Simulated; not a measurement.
Consider CH₃ClOSSi.

Input

```
crystal:
  periodic: [false, false, false]
  atoms:
    - {symbol: S, position_ang: [-1.038527, -0.713125, 1.952501]}
    - {symbol: Si, position_ang: [-0.086410, 0.308218, 0.375283]}
    - {symbol: O, position_ang: [1.425780, -0.239494, -0.042403]}
    - {symbol: C, position_ang: [0.507965, -0.477869, -1.138800]}
    - {symbol: Cl, position_ang: [0.877252, 0.440272, -2.595878]}
    - {symbol: H, position_ang: [-1.697086, 0.390576, 2.346019]}
    - {symbol: H, position_ang: [-0.312675, 1.763866, 0.440933]}
    - {symbol: H, position_ang: [0.415902, -1.529442, -1.393353]}
basis:
  gaussian: {orbitals: def2-TZVPP}
hamiltonian: {xc: pbe0, dispersion: d4}
output: {orbitals: {seedname: orbitals}}
```

Command:

```sh
dft run in.yaml --threads 4 --pin off --events-out ev --progress --plain --max-ram 10444MiB
```

Geometry: PBE0-D4/def2-TZVP.

Level of theory: RKS PBE0-D4/def2-TZVPP.

Q: What will maps of the electron density and electron localisation function show?

A: C–Si (1.81 Å): ρ is about 0.94 e/Å³ halfway; the ELF peaks at about 0.85 between the atoms (a covalent bond).
Si–S (2.11 Å): ρ is about 0.88 e/Å³ halfway; the ELF peaks at about 0.90 between the atoms, as expected for a shared electron pair.
C–H (1.09 Å): the density is about 2.2 e/Å³ at the midpoint; the ELF climbs to about 1 towards the hydrogen, as it does in any bond to H (an ordinary covalent bond to hydrogen).

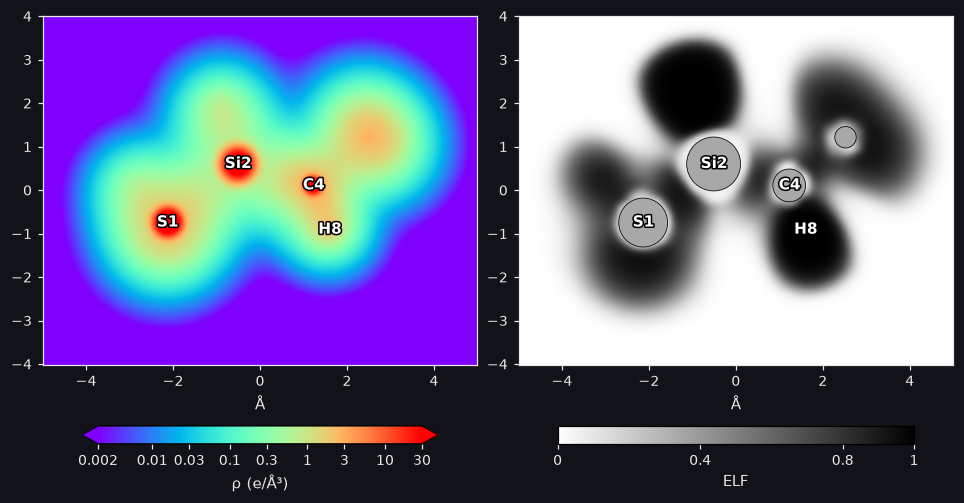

Computed electron density and electron localisation function on the plane of atoms S1, Si2 and C4, in this order. Grey discs cover the atomic cores in the ELF map. 

Time and hardware: the PBE0-D4/def2-TZVPP single point behind this (8 atoms in its input) needed 2.9 s (wall time) on 4 threads of Arm Neoverse V2. The host was shared with other jobs. The program was a development build.
